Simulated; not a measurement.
# Which band structure is which?

As, Sb and Bi in single layers of one structure, each calculated with the PBE functional and spin–orbit coupling. They differ in one element alone, As, Sb and Bi, which stand in one column of the periodic table. Each panel has its zero at its own valence-band top.

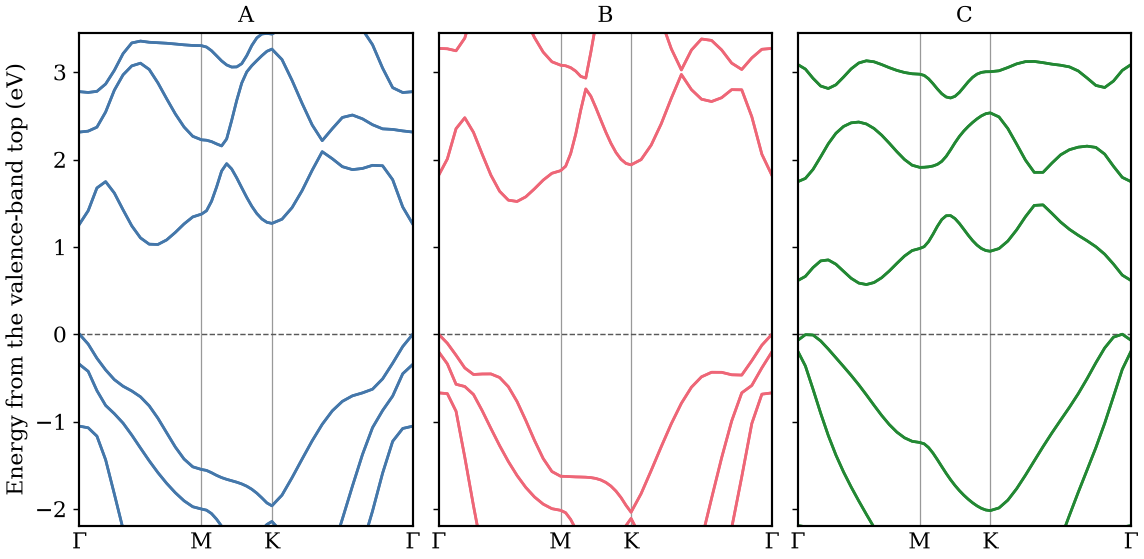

**Which panel shows which compound? The gap falls down the column in these runs.**

A is Sb, B is As and C is Bi.

```
compound  a (Å)  gap on the path (eV)      kind                                    valence top                               conduction bottom
      As   3.61                  1.52  indirect                                              Γ  between M and Γ (about 36 % of the way from M)
      Sb   4.12                  1.03  indirect                                              Γ  between M and Γ (about 36 % of the way from M)
      Bi   4.28                  0.57  indirect  between Γ and K (about 6 % of the way from Γ)  between M and Γ (about 44 % of the way from M)
```

All three gaps are indirect on this path. Spin–orbit coupling is included.

Measured cost of the runs behind these results (SCF and bands, PBE, spin-orbit, 2 atoms, k-mesh 12×12×1, cutoff 420 eV), on shared hosts:

| formula | hardware | wall time |
| --- | --- | --- |
| As | 2 threads of AMD EPYC 7R43 (Zen 3) | 84 s |
| Sb | 2 threads of Arm Neoverse N1 | 2.9 min |
| Bi | 2 threads of AMD EPYC 7R43 (Zen 3) | 1.7 min |
